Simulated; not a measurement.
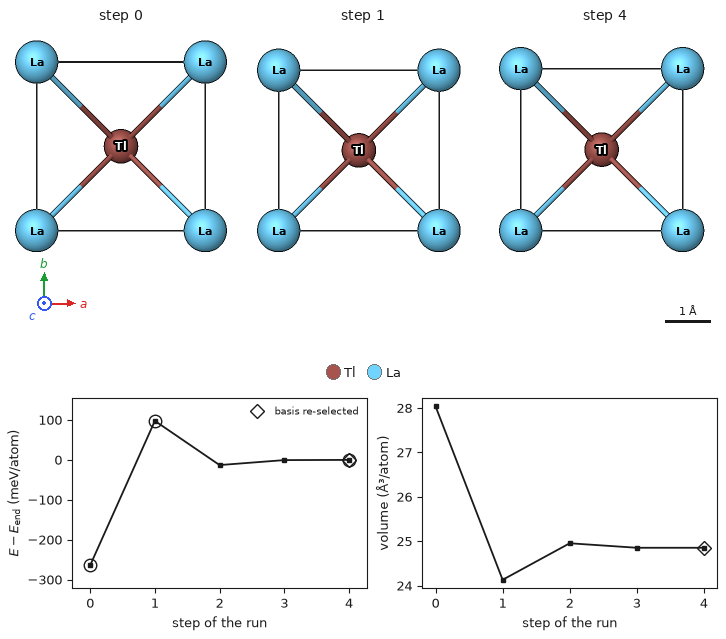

Frames of a relaxation of solid LaTl (a generated structure, set up in Pm-3m), marked on the history of the run. The picture is a ball-and-stick view of the cell of the calculation, seen along the c axis.

The start is a swapped structure.

These are results of an electronic-structure code, DFT, PAW plane waves, r2SCAN, not measurements. Settings: plane-wave cutoff 500 eV; k-point mesh 9 × 9 × 9; occupations fermi dirac; smearing width 0.0243 eV; no spin polarisation; cell and atoms relaxed; force threshold 0.03 eV/Å; at most 60 steps.

Describe the path.

Answer. The atoms keep their places relative to the cell (all moves are under 0.005 Å). The volume changes by −11.4 %, with a = b = c 3.828 → 3.677 Å (−3.9 %). Among the contacts that change: La–Tl 3.315 → 3.184 Å. The space group stays Pm-3m (No. 221). After 3 accepted moves (4 points after the start) the energy has risen by 264 meV per atom. With the target pressure of 20 GPa, the enthalpy E + pV changes by −133 meV per atom. All forces vanish by symmetry, so only the cell relaxes. Pressure: 7.63 GPa at the start and 19.97 GPa at the end. The SCF was repeated once at an unchanged geometry on a basis and grid sized afresh for the cell, which shifted the energy by 0.5 meV per atom at most. From step 0 to 1: volume −13.9 %, energy +362 meV per atom. From step 1 to 4: volume +3.0 %, energy −97.7 meV per atom.

| step | E − E(0), meV/atom | pressure, GPa | volume, Å³/atom | note |
| --- | --- | --- | --- | --- |
| 0 | 0.00 | 7.63 | 28.037 |  |
| 1 | 361.79 | 23.84 | 24.133 |  |
| 2 | 251.10 | 19.48 | 24.956 |  |
| 3 | 263.55 | 19.97 | 24.855 |  |
| 4 | 264.05 | 19.97 | 24.855 | same geometry, new basis |

Run time: the run behind this (2 atoms in its input) took 46 s on 2 threads of AMD EPYC 7571. Command: `dft run input.yaml --threads 2 --pin off --max-ram 3584MiB --backend cpu --events-out ev --progress --plain --runs-dir out`. The host was shared, and the program was a development build.
